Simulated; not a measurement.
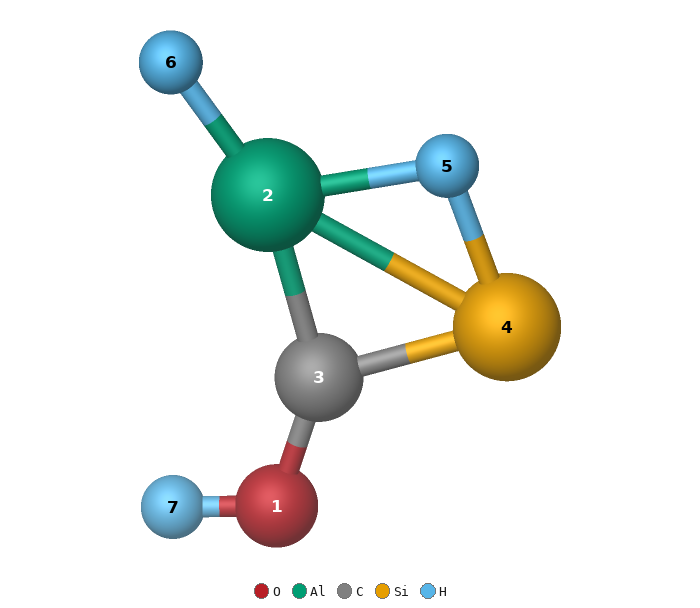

The atoms are numbered. The geometry was computed by an optimisation with PBE-D4/def2-SVP. No frequency run is at hand to confirm it as a minimum.

Q: What is the geometry at O1?

A: O1 has 2 neighbours (C3 at 1.35, H7 at 0.97 Å); the arrangement is bent.

Q: Which bond is the longest?

A: Al2–Si4, 2.580 Å.

Q: What is the dihedral angle Si4–Al2–C3–O1?

A: 179° in size, that is anti.

The run behind this (7 atoms in its input) took 29 s of wall time on 2 threads of Arm Neoverse V1. The host was shared with other jobs. The program was a development build.
